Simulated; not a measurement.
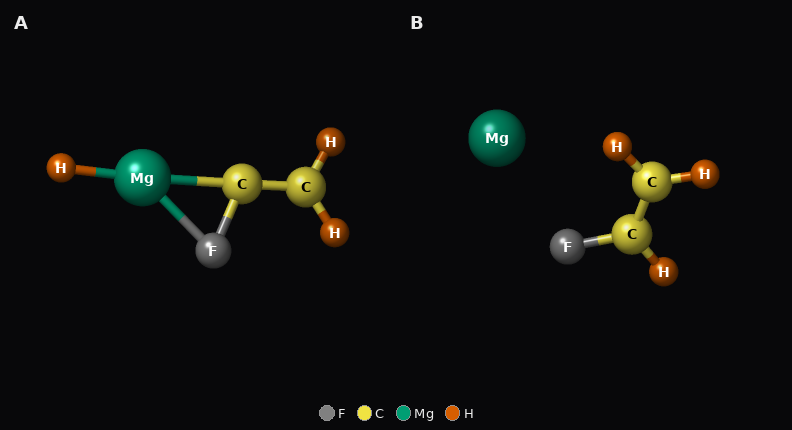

2 stationary structures of one formula. Geometries: PBE-D4/def2-SVP. Electronic energies: PBE-D4/def2-SVP, without zero-point energy. No frequency run is at hand to confirm each as a minimum. Each is one conformer, not always the lowest.

Rank them by energy, lowest first.

B is lowest (C1); A lies 11.2 kcal/mol above it (Cs).

Cost: of two timed runs behind this (inputs of 7 atoms), the shorter needed 17 s of wall time and the longer 31 s, on 2 threads of Arm Neoverse V2. The hosts were shared with other jobs. The program was a development build.
